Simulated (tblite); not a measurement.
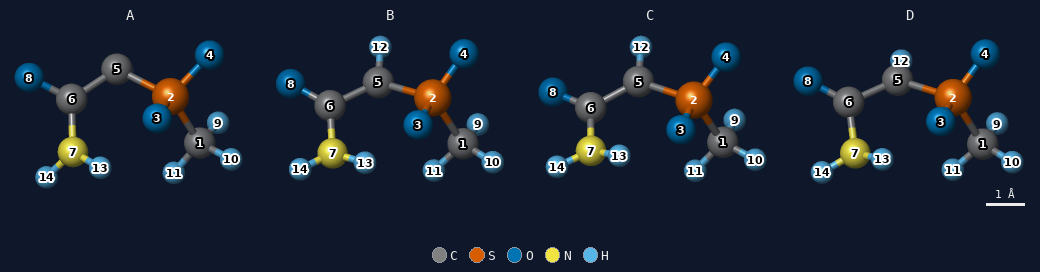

4 geometries from one relaxation of C$_{3}$H$_{6}$NO$_{3}$S (multiplicity 2), in shuffled order. The picture is a ball-and-stick view, seen face on.

These are results of GFN2-xTB geometry optimisation, gas phase in tblite 0.8.0, not measurements. 

Put them in the order of the run, from the start to the converged end.

A, D, B, C. They are steps 0, 11, 23, 69, at +1.991 eV, +0.428 eV, +0.072 eV relative to the last. The energy falls by 1.991 eV in 69 geometry steps. The atom that moves furthest after the best rigid fit is O8 (1.03 Å). By element the largest moves are O 1.03 Å, H 0.83 Å, C 0.38 Å, S 0.18 Å, N 0.14 Å. Near-neighbour distances that change, for instance: S2–O4 1.514 → 1.432 Å, S2–O3 1.507 → 1.445 Å, C6–N7 1.424 → 1.362 Å, C1–S2 1.766 → 1.819 Å. Among the angles between lasting bonds that change: S2–C5–C6 109.2° → 124.7°, C1–S2–C5 113.8° → 101.1°, C6–C5–H12 109.1° → 119.1°.

Run time: the GFN2-xTB geometry optimisation behind this (14 atoms in its input) took 0.38 s on one thread of Arm Neoverse V2, with a peak memory of 0.18 GiB. The host was shared, so the time is rough.
